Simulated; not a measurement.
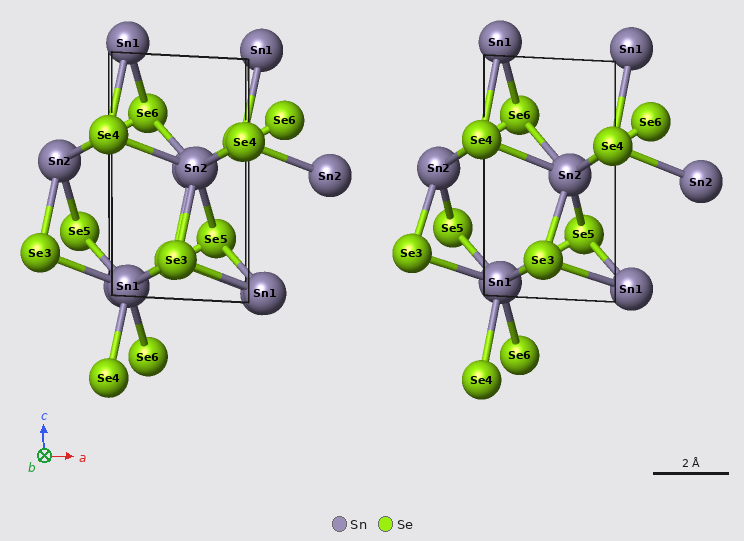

Two geometries of crystalline SnSe2 (a generated structure, set up in P1) (coarse preliminary run), drawn at one scale. One is the start of a relaxation, the other its converged end. Style: ball-and-stick. Shown: the cell of the calculation, along the b axis.

Method: DFT PBE+D3(BJ), scalar-relativistic, plane waves, PAW. Set-up: plane-wave cutoff 420 eV; k-point mesh 6 × 6 × 4; occupations gaussian; smearing width 0.2 eV; no spin polarisation; cell and atoms relaxed; force threshold 0.025 eV/Å; at most 60 steps.

**Which one is relaxed?**

The left one is the relaxed one. Over 4 accepted moves (5 points after the start) the energy falls by 60.8 meV per atom. Largest force component: 0.79 eV/Å at the start, 0.0034 eV/Å at the end. The pressure goes from 3.92 to −0.01 GPa. At 1 point the geometry stayed and the basis and grid were re-selected for the new cell (energy shift of 0.3 meV per atom at most each time). The largest move relative to the cell is that of Sn2, 0.22 Å roughly along [−3 1 2]. Largest moves by element: Sn 0.22 Å, Se 0.14 Å. The drawn cell changes as follows: a 3.686 → 3.845 Å (+4.3 %), b 6.014 → 6.082 Å (+1.1 %), c 6.561 → 6.644 Å (+1.3 %), α 100.0° → 100.1°, γ 106.6° → 107.5°; the volume changes by +6.2 %. Near-neighbour distances that change, for instance: Sn2–Se4 2.609 → 2.787 Å, Sn1–Se4 2.968 → 2.800 Å, Sn2–Se6 2.976 → 2.810 Å, Sn2–Se3 2.680 → 2.799 Å. Among the angles between lasting bonds that change: Se3–Sn2–Se6 144.0° → 133.6°, Se4–Sn2–Se5 141.9° → 133.3°, Sn1–Se3–Sn2 77.9° → 86.3°. The space group stays P1 (No. 1).

Run time: the PBE+D3(BJ) cell relaxation behind this (6 atoms in its input) took 5.8 min on one thread of Intel Xeon at 2.7 GHz, with a peak memory of 0.71 GiB. Command: `dft run input.yaml --threads 1 --pin off --max-ram 2560MiB --backend cpu --events-out ev --progress --plain --runs-dir out`. The host was shared, and the program was a development build.
